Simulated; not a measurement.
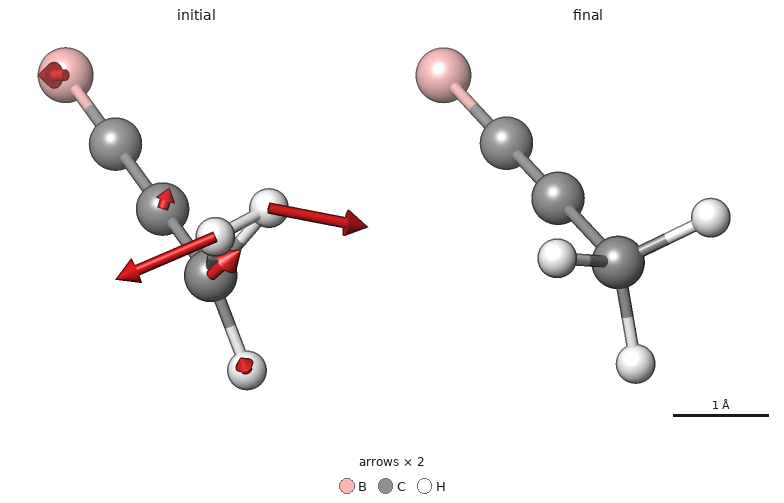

The structure of C3H3B before (left) and after (right) a relaxation, at one scale. The red arrows give the displacements, magnified 2 times.

A ball-and-stick model, seen from a free direction.



Computed with an electronic-structure code, RKS PBE-D4/def2-SVP. Settings: force threshold 0.03 eV/Å; at most 250 steps.

Q: Summarise the run.

A: The atom that moves furthest after the best rigid fit is an H atom (0.58 Å). Largest moves by element: H 0.58 Å, C 0.25 Å, B 0.21 Å. Some distances before and after: H–H 0.817 → 1.797 Å, B–C 1.355 → 1.522 Å, C–C 1.306 → 1.446 Å, C–H 1.060 → 1.110 Å. Bond angles that change, for instance: H–C–H 44.8° → 108.1°, H–C–H 119.2° → 108.1°, H–C–H 118.5° → 108.1°. The energy falls by 3.866 eV in 6 geometry steps. The largest force component goes from 8.8 to 0.0064 eV/Å.

Timing: the run behind this (7 atoms in its input) took 6 s on 2 threads of Arm Neoverse V2. Command: `dft run in.yaml --threads 2 --pin off --events-out ev --progress --plain --max-ram 4352MiB`. The host was shared with other jobs. The program was a development build.
